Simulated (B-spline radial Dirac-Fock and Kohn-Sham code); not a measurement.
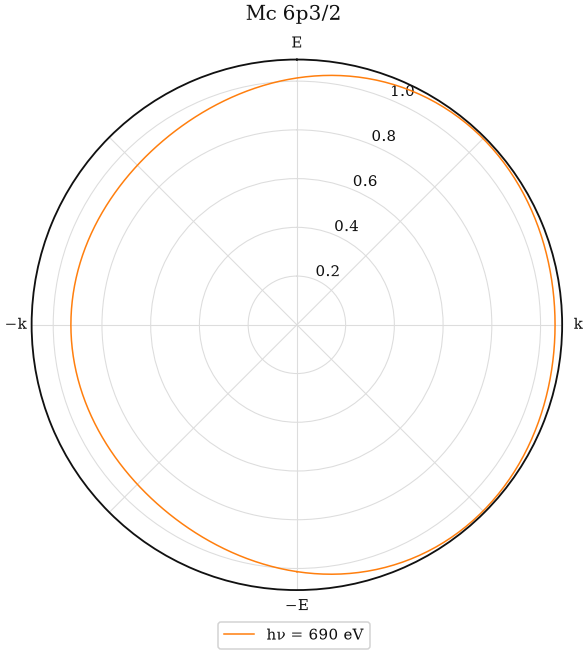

**Figure.** Angular distribution of photoelectrons from P3 (6p3/2) in the plane of the polarisation E (up) and the photon direction k (right), relative to an isotropic one. Species: neutral moscovium. Level of theory: a Dirac–Hartree–Slater potential; 1 + βP₂(cos θ) + (δ + γ cos²θ) sin θ cos φ with E1 and E1–E2 terms; calculated with a B-spline radial code. Open shells are averaged over j.

At 690 eV, β = 0.013, γ = 0.087 and δ = 0.066. At 690 eV the emission 45° forward of E is 1.2 times that 45° backward, and the lobe peaks 44° from E towards k.
